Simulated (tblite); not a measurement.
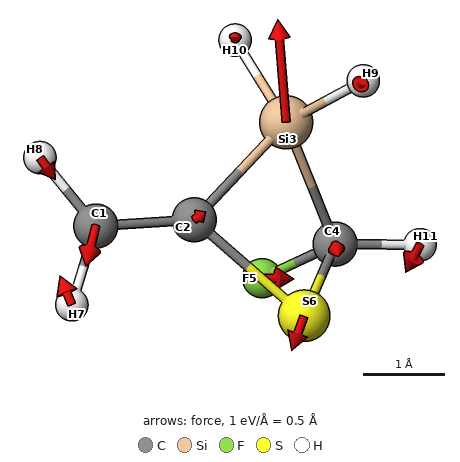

Starting geometry of C3H5FSSi with the computed forces as red arrows. Style: ball-and-stick. Shown at a tilt.

Method: tblite 0.8.0, GFN2-xTB geometry optimisation, gas phase. 

**What follows when this structure is relaxed?**

It isn't relaxed: the largest force vector, on Si3, is 2.61 eV/Å. The final displacements have little in common with the starting forces (cosine between the two patterns 0.26). The atom that moves furthest after the best rigid fit is F5 (0.96 Å). Largest moves by element: F 0.96 Å, S 0.94 Å, H 0.70 Å, C 0.27 Å, Si 0.19 Å. Near-neighbour distances that change, for instance: Si3–C4 1.858 → 1.943 Å, C2–Si3 1.842 → 1.893 Å, C2–S6 1.811 → 1.784 Å, C1–H7 1.102 → 1.077 Å. Among the angles between lasting bonds that change: Si3–C2–S6 86.1° → 97.6°, F5–C4–H11 116.5° → 106.1°, Si3–C4–S6 84.8° → 94.1°. Among other motions, torsion angles change about Si3–C4 by about 35°, C2–Si3 by about 35°, C2–S6 by about 35°. After 60 geometry steps the energy has fallen by 13.9 kcal/mol.

Run time: the GFN2-xTB geometry optimisation behind this (11 atoms in its input) took 0.6 s on one thread of Arm Neoverse N1, with a peak memory of 0.18 GiB. The host was shared with other jobs.
